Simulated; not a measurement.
## SnS2/SnS2 (1T bilayer): the gap up the ladder of methods

What gap does each level of theory give for SnS2/SnS2 (1T bilayer), and in what time?

Main program and level: unnamed code; density functionals, hybrids and G0W0, plane waves, PAW.

## Step 1: The structure

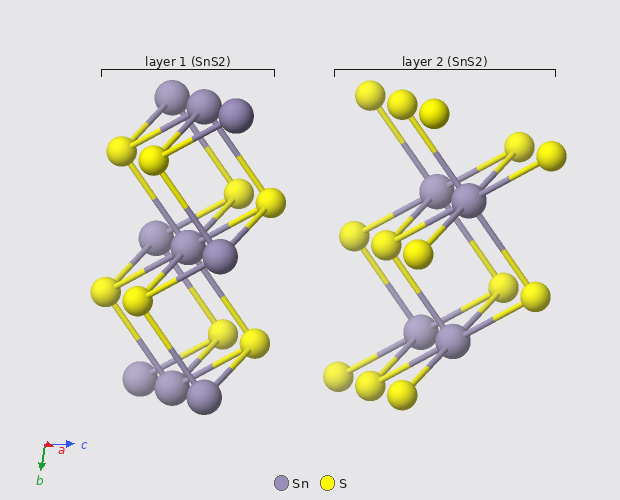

Start, viewed from the side, with the c axis across the page; tin purple, sulfur yellow. 2×2×1 cells are drawn. Bonds to atoms that aren't drawn are left out. Some periodic images of atoms are drawn too.

The cell holds 6 atoms: 2 Sn and 4 S. Cell: a = 3.625 Å, b = 3.625 Å, c = 40.700 Å, α = 90.0°, β = 90.0°, γ = 120.0°. Regions: layer 1 (SnS2), 3 atoms (1 Sn and 2 S); layer 2 (SnS2), 3 atoms (1 Sn and 2 S). Vacuum lies along c.

The structure was relaxed with LDA. The runs that relaxed it are not among those shown. The Coulomb interaction is cut off across the vacuum.

The logs state that the PAW files were generated under PBE.

## Step 2: LDA on the 6×6×1 mesh

Levels along a band path and on the mesh show where this functional puts the band edges.

This step: DFT, LDA, plane waves, PAW; PAW set soft_1.

Contents of input.yaml:

```yaml
crystal:
  lattice:
    - [3.6253644317, 0.0, 0.0]
    - [-1.8126822159, 3.1396576958, 0.0]
    - [0.0, 0.0, 40.7]
  atoms:
    - { symbol: Sn, position: [0.0, 0.0, 0.4284781192] }
    - { symbol: S, position: [0.3333333333, 0.6666666667, 0.4644978427] }
    - { symbol: S, position: [0.6666666667, 0.3333333333, 0.3925396958] }
    - { symbol: Sn, position: [0.3333333333, 0.6666666667, 0.5715218808] }
    - { symbol: S, position: [0.6666666667, 0.3333333333, 0.6074603042] }
    - { symbol: S, position: [0.0, 0.0, 0.5355021573] }
  periodic: [true, true, false]
kpoints:
  mp_grid: { grid: [6, 6, 1] }
  band_path:
    path:
      - [0, 0, 0]
      - [0.5, 0, 0]
      - [0.3333333333333, 0.3333333333333, 0]
      - [0, 0, 0]
    npoints: 10
hamiltonian:
  xc: lda
  pseudopotentials: { kind: paw, paw: { folder: soft_1 }, xc_functional: pbe }
scf:
  occupations: { method: fermi_dirac, width: 0.02 }
  n_extra_bands: 6
output:
  eigenvalues: true
  write_density: true
  write_potential: true
  elf: true
  volumetric_format: npy
```

Command:

```console
$ dft run input.yaml --threads 4 --pin off --max-ram 17510MiB --backend cpu --events-out ev --progress --plain --runs-dir out
```

Numbers of over 12 decimals in the logs are rounded to 6 here.

The program printed:

```text
scf.n_extra_bands = 6 over 26 filled bands (N_el = 52.0): the run solves 32 bands
Engine: dft, aarch64-unknown-linux-gnu
Pseudopotentials: kind: paw
Pseudopotential: Sn, paw, valence charge 14, recommended cutoff 420 eV (normal), soft_1/Sn.paw
Pseudopotential: S, paw, valence charge 6, recommended cutoff 420 eV (normal), soft_1/S.paw
Functional definition: SPW92
  exchange = slater_x
  correlation = pw_c
Crystal: 6 atoms, lattice volume = 463.264 Å³
Basis set: ecut = 420 eV, 8933 PW (Γ)
Bands: 32, of which v1, the nominal top of the filled ones, is band 26 counted from 1 (25 counted from 0)
Symmetry: 12 space group operations
Space group: P-3m1 (ITA 164), of the structure as read, at distance tolerance 7.7e-5 Å
k-points: 7 of 36
Non-local potential: Sn, projectors of the file, l = 0: 2, l = 1: 2, l = 2: 2, l = 3: 1
Non-local potential: S, projectors of the file, l = 0: 2, l = 1: 2, l = 2: 1
PAW form: soft (Blöchl's): semilocal exchange-correlation on the pseudo side does not see the compensation charge
PAW frozen core: Sn, regenerated for the run's functional, and the local potential with it (the file was generated under x = pbe(κ = 0.804, μ = 0.219515), c = pbe(β = 0.066725))
PAW frozen core: S, regenerated for the run's functional, and the local potential with it (the file was generated under x = pbe(κ = 0.804, μ = 0.219515), c = pbe(β = 0.066725))
PAW one-centre angular grid: Sn, 590 points (default); XC on 64 Gauss nodes
PAW one-centre angular grid: S, 110 points (default); XC on 64 Gauss nodes
Initial density: superposition of atomic densities (neutral atoms: chi_scale 0, normalization atom)
Initial wavefunctions: pseudopotential atomic-orbital guess
Functional: x = slater, c = lda
SCF iter   1: F=—  HF=-15240.579145 eV  |F-HF|=—  |Δ(HF+E_count)|=         —  Δρ=2.07e-2  dr2=2.99e0  ethr=3.10e-3  ⟨swp⟩=18.6  Hψ=1956  notcnv=0
preconditioner: auto → Resta (q_TF=auto, 1.895 Å⁻¹)  ε∞=1.7  [insulator: Δε(μ)=1.688 eV  Ē_g=15.142 eV  σ=0.020 eV  W_gap=1.00  n_scr=24 (ndim 8)  ℏωp=12.4 eV  f_vac=0.693  D(μ)=0.00/eV (n_scr^D=0)  ε∞_Penn≈1.7  vacuum switching on, ρ_ref=1.7e-2 e/Å³]
SCF iter   2: F=—  HF=-15239.628760 eV  |F-HF|=—  |Δ(HF+E_count)|=   9.50e-1  Δρ=8.18e-3  dr2=2.63e-1  ethr=3.10e-3  ⟨swp⟩=4.9  Hψ=572  notcnv=0  defer=12
SCF iter   3: F=—  HF=-15239.574324 eV  |F-HF|=—  |Δ(HF+E_count)|=   5.44e-2  Δρ=3.84e-3  dr2=5.97e-2  ethr=5.06e-4  ⟨swp⟩=4.0  Hψ=457  notcnv=0  defer=12
SCF iter   4: F=—  HF=-15239.576567 eV  |F-HF|=—  |Δ(HF+E_count)|=   2.24e-3  Δρ=1.81e-3  dr2=1.01e-1  ethr=1.15e-4  ⟨swp⟩=4.9  Hψ=494  notcnv=0  defer=12
SCF iter   5: F=—  HF=-15239.566025 eV  |F-HF|=—  |Δ(HF+E_count)|=   1.05e-2  Δρ=8.04e-4  dr2=1.01e-2  ethr=1.15e-4  ⟨swp⟩=3.7  Hψ=341  notcnv=0  defer=12
SCF iter   6: F=—  HF=-15239.565038 eV  |F-HF|=—  |Δ(HF+E_count)|=   9.87e-4  Δρ=2.09e-4  dr2=4.64e-4  ethr=1.94e-5  ⟨swp⟩=2.9  Hψ=335  notcnv=0  defer=12
SCF iter   7: F=—  HF=-15239.565030 eV  |F-HF|=—  |Δ(HF+E_count)|=   7.70e-6  Δρ=4.93e-5  dr2=7.66e-6  ethr=8.92e-7  ⟨swp⟩=3.7  Hψ=504  notcnv=0  defer=12
SCF iter   8: F=—  HF=-15239.565122 eV  |F-HF|=—  |Δ(HF+E_count)|=   9.21e-5  Δρ=1.68e-5  dr2=6.85e-7  ethr=1.47e-8  ⟨swp⟩=4.1  Hψ=613  notcnv=0  defer=12
SCF iter   9: F=-15239.565122 eV  HF=-15239.565122 eV  |F-HF|=2.15e-8  |Δ(HF+E_count)|=   1.94e-7  Δρ=2.85e-6  dr2=3.91e-8  ethr=1.92e-10  ⟨swp⟩=17.3  Hψ=1082  notcnv=0
SCF 1 converged in 9 iterations: F = -15239.565122 eV  dr2 = 3.91e-8
[...]
NSCF: frozen V_eff on 31 k-points
WARN: The output density's exchange-correlation potential varies sharply where the density is thin. Do not read a vacuum level from v_tot or v_xc, or from such a field of the output density. On a cell that repeats whose density bears no net charge and no dipole along the vacuum's axis use v_es (v_loc + v_h of the components); under efield.dipole_correction with no amplitude use v_es + v_field, which holds any externa [...]
SCF converged after 9 iterations
Free energy (F): -15239.565122 eV
Harris-Foulkes:  -15239.565122 eV  (|F-HF|=2.15e-8)
Internal energy: -15239.565122 eV  (E = F + TS)
E sigma→0 (E₀):  -15239.565122 eV
Fermi energy:    -6.252077 eV
--- Per-component energies (eV) ---
  E_band       = -928.223180
  E_kinetic    = 764.274361
  E_local      = -144835.319355  (includes V_loc(G=0)·N_el)
  E_nonlocal   = 442.628417
  E_hartree    = 71945.789521
  E_xc         = -601.469580
  E_vxc        = -492.740833  (∫ρ·V_xc dr)
  E_paw        = -10763.080793  (= ΣΔE_a)
  E_vpaw       = -698.660347  (= ΣTr[D̂ρ^β])
  E_aug_tail   = 0.000563  (compensation charges beyond the density's cutoff)
  E_ewald      = 67806.149171
  E_core_change = 1.462573  (= ΣΔE_core)
  E_smearing   = -0.000000  (= −TS)
  E_closure    = -0.000000  (closes the sum)
  Σ components = -15239.565122   (vs F -15239.565122, Δ=0.00e0)
--- Band table (eV; the first three rows and the last of 7) ---
  k-point 0: bands = [... 22 lower, -7.0363, -7.0363, -6.9598, -6.9598, -4.6833, -3.9949, -3.2691, -3.1512, ... 2 higher]
  k-point 1: bands = [... 22 lower, -7.9030, -7.1167, -6.9793, -6.8517, -3.9634, -3.8829, -2.4338, -2.1228, ... 2 higher]
  k-point 2: bands = [... 22 lower, -7.7701, -7.1761, -7.1184, -6.9931, -5.0593, -4.7547, -2.2182, -1.9362, ... 2 higher]
  k-point 6: bands = [... 22 lower, -7.7645, -7.6661, -7.6661, -7.4735, -4.2044, -4.2044, -1.3817, -0.8742, ... 2 higher]
```

The job ended after 7.2 s (4 threads of Arm Neoverse V1, shared host; peak memory 0.76 GiB; 27 s of CPU time).

This step gave:

```yaml
filled_bands: 26
gap: 1.180 eV
valence_top_at: k = (0.150, 0.000, 0.000)
conduction_bottom_at: M
least_direct_gap: 1.420 eV
cell_height: 40.7 Å
thickness_between_outer_atoms: 8.747 Å
ionisation_potential_top_face: 6.850 eV
electron_affinity_top_face: 5.670 eV
```

Over mesh and path the gap is 1.180 eV, from k = (0.150, 0.000, 0.000) to k = (0.500, 0.000, 0.000). The least direct gap found is 1.420 eV, at k = (0.500, 0.000, 0.000). On the 6×6×1 mesh alone the same run gives 1.182 eV, so that mesh misses an edge of LDA: 1.182 − 1.180 = +0.002 eV. The program's warnings for this run: xc potential rough in thin density.

## Step 3: LDA+SOC on the 6×6×1 mesh

This run has two-component orbitals with spin-orbit coupling.

This step: DFT, LDA with spin-orbit coupling, plane waves, PAW; PAW set soft_1.

input.yaml: that of step 2 with these lines changed.

```diff
@@ -17,18 +17,17 @@
     path:
-      - [0, 0, 0]
-      - [0.5, 0, 0]
-      - [0.3333333333333, 0.3333333333333, 0]
-      - [0, 0, 0]
-    npoints: 10
+      - [0.0, 0.0, 0.0]
+      - [0.5, 0.0, 0.0]
+      - [0.3333333333, 0.3333333333, 0.0]
+      - [0.15, 0.0, 0.0]
+    npoints: 1
 hamiltonian:
   xc: lda
-  pseudopotentials: { kind: paw, paw: { folder: soft_1 }, xc_functional: pbe }
+  pseudopotentials: { kind: paw_fr, paw: { folder: soft_1 }, xc_functional: pbe }
 scf:
   occupations: { method: fermi_dirac, width: 0.02 }
-  n_extra_bands: 6
+  n_extra_bands: 12
+magnetization:
+  noncollinear: true
+  spin_orbit: true
 output:
   eigenvalues: true
-  write_density: true
-  write_potential: true
-  elf: true
-  volumetric_format: npy
```

The program printed:

```text
[...]
non-collinear run that drives no moment, with spin-orbit: no starting moment large enough to seed its density (crystal.atoms[].spin), no starting occupations that ask for one, no magnetisation constraint and no magnetic field, so the semilocal B_xc is pinned to zero
Crystal: 6 atoms, lattice volume = 463.264 Å³
Basis set: ecut = 420 eV, 8933 PW (Γ)
Bands: 64, of which v1, the nominal top of the filled ones, is band 52 counted from 1 (51 counted from 0)
Symmetry: 12 space group operations + 12 with time reversal
[...]
k-points: 7 of 36
Projection manifold: j_resolved (fully-relativistic pseudo-atomic orbitals)
[...]
SCF iter   1: F=—  HF=-15244.683085 eV  |F-HF|=—  |Δ(HF+E_count)|=         —  Δρ=2.07e-2  dr2=3.00e0  dr2_m=0.00e0 (ungated)  ethr=3.10e-3  |M|=0.00e0 ∫|m|=0.00e0 μB  |m|>n=0.0e0 m-floor=0.0e0 τ_xc=0.0e0  β_m=0.30  ⟨swp⟩=14.4  Hψ=1740  notcnv=0
[...]
site 1: m = (+0.0000, +0.0000, +0.0000) μB, |m| = 0.0000 μB  (R = 1.05 Å)
  site 2: m = (+0.0000, +0.0000, +0.0000) μB, |m| = 0.0000 μB  (R = 1.05 Å)
  site 3: m = (+0.0000, +0.0000, +0.0000) μB, |m| = 0.0000 μB  (R = 1.05 Å)
  site 4: m = (+0.0000, +0.0000, +0.0000) μB, |m| = 0.0000 μB  (R = 1.05 Å)
  site 5: m = (+0.0000, +0.0000, +0.0000) μB, |m| = 0.0000 μB  (R = 1.05 Å)
Free energy (F): -15243.680992 eV
[...]
Internal energy: -15243.680992 eV  (E = F + TS)
E sigma→0 (E₀):  -15243.680992 eV
Fermi energy:    -6.247414 eV
[...]
--- Band table (eV; the first three rows and the last of 7) ---
  k-point 0: bands = [... 48 lower, -6.9814, -6.9814, -6.9342, -6.9342, -4.6770, -4.6770, -3.9891, -3.9891, ... 8 higher]
  k-point 1: bands = [... 48 lower, -6.9743, -6.9743, -6.8485, -6.8485, -3.9603, -3.9603, -3.8817, -3.8817, ... 8 higher]
  k-point 2: bands = [... 48 lower, -7.1170, -7.1170, -6.9878, -6.9878, -5.0554, -5.0554, -4.7507, -4.7507, ... 8 higher]
  k-point 6: bands = [... 48 lower, -7.6594, -7.6594, -7.4721, -7.4721, -4.2010, -4.2010, -4.1979, -4.1979, ... 8 higher]
[key lines of the parts left out:]
SCF converged after 12 iterations
Magnetization: |M| = 0.0000 μB,  M = (+0.0000, +0.0000, +0.0000) μB
```

Elapsed: 32 s, on 4 threads; peak memory 1.8 GiB.

Numbers from this step:

```yaml
gap: 1.183 eV
valence_top_at: k = (0.150, 0.000, 0.000)
conduction_bottom_at: M
least_direct_gap: 1.413 eV
cell_height: 40.7 Å
thickness_between_outer_atoms: 8.747 Å
ionisation_potential_top_face: 6.846 eV
electron_affinity_top_face: 5.664 eV
```

Over mesh and listed points the gap is 1.183 eV, from k = (0.150, 0.000, 0.000) to k = (0.500, 0.000, 0.000). The least direct gap found is 1.413 eV, at k = (0.500, 0.000, 0.000). On the 6×6×1 mesh alone the same run gives 1.185 eV, so that mesh misses an edge of LDA+SOC: 1.185 − 1.183 = +0.002 eV. LDA+SOC against LDA: 1.183 − 1.180 = +0.003 eV, with the same mesh, set of files (read in its fully relativistic form for the spin-orbit run) and cutoff, and both edges at the same k points. The spin-orbit run sees mesh and listed points alone, so its gap is an upper bound: the coupling can move an edge off these points, and the change over the zone, its sign included where it is small, is not known.

## Step 4: HSE06 on the 6×6×1 mesh

HSE06 mixes in a quarter of exact exchange at short range.

This step: DFT, HSE06, plane waves, PAW; PAW set soft_1.

input.yaml, the sections that differ from step 3:

```yaml
hamiltonian:
  xc: hse06
  pseudopotentials: { kind: paw, paw: { folder: soft_1 } }
scf:
  occupations: { method: fixed }
  n_extra_bands: 6
output:
  eigenvalues: true
  write_density: true
  write_potential: true
  elf: true
  volumetric_format: npy
# crystal, kpoints: as in step 3
# magnetization: removed
```

The program printed:

```text
[...]
davidson cushion auto → on  (no smearing: the cushion is to keep the highest requested band from converging to the state above it; pin scf.eigensolver.cushion to override)
Crystal: 6 atoms, lattice volume = 463.264 Å³
Basis set: ecut = 420 eV, 8933 PW (Γ)
Bands: 32, of which v1, the nominal top of the filled ones, is band 26 counted from 1 (25 counted from 0)
Symmetry: 12 space group operations
[...]
k-points: 7 of 36
[...]
k-point 0: bands = [... 22 lower, -7.5157, -7.5157, -7.4328, -7.4328, -3.9850, -3.3182, -2.5900, -2.4601, ... 2 higher]
  k-point 1: bands = [... 22 lower, -8.4505, -7.6508, -7.4465, -7.3123, -3.3018, -3.2204, -1.6954, -1.3761, ... 2 higher]
  k-point 2: bands = [... 22 lower, -8.3485, -7.6597, -7.6567, -7.4668, -4.4712, -4.1576, -1.4783, -1.1751, ... 2 higher]
  k-point 6: bands = [... 22 lower, -8.3144, -8.2029, -8.2029, -8.0262, -3.5639, -3.5639, -0.6220, -0.0757, ... 2 higher]
  the weakly bound empty levels are not read free of the cell's end (exact_exchange)
[key lines of the parts left out:]
Free energy (F): -15669.454361 eV
Fermi energy:    -7.312310 eV
```

The job ended after 2.6 min (4 threads; peak memory 7 GiB; 9.9 min of CPU time).

Numbers from this step:

```
gap                             : 2.200 eV
valence top at                  : k = (0.150, 0.000, 0.000)
conduction bottom at            : M
least direct gap                : 2.464 eV
ionisation potential (top face) : 7.310 eV
electron affinity (top face)    : 5.111 eV
exact-exchange fraction         : 0.25
```

Over mesh and listed points the gap is 2.200 eV, from k = (0.150, 0.000, 0.000) to k = (0.500, 0.000, 0.000). The least direct gap found is 2.464 eV, at k = (0.500, 0.000, 0.000). On the 6×6×1 mesh alone the same run gives 2.202 eV, so that mesh misses an edge of HSE06: 2.202 − 2.200 = +0.002 eV. HSE06 against LDA: 2.200 − 1.180 = +1.020 eV, with the same mesh, files and cutoff, and both edges at the same k points. The program's warnings for this run: xc potential rough in thin density.

(Part 1 of 2 ends here.)

[Paths, hosts, dates, memory and timing lines, banners, echoed tables and standing remarks are left out of the program output.]

[Logs are printed without paths, hosts, clocks, repeated set-up lines and the standing remarks that a program may print on its own settings, such as how far it seeks lower states.]

[Runs of the session that timed out or met a known fault of the program may be left out.]

[Cells called generated may have been cut or substituted from an entry of the Crystallography Open Database or the Materials Project.]

[Hosts, paths, dates, database ids (printed as entryN), source tags and the programs' standing remarks are cut or masked in the printed files.]
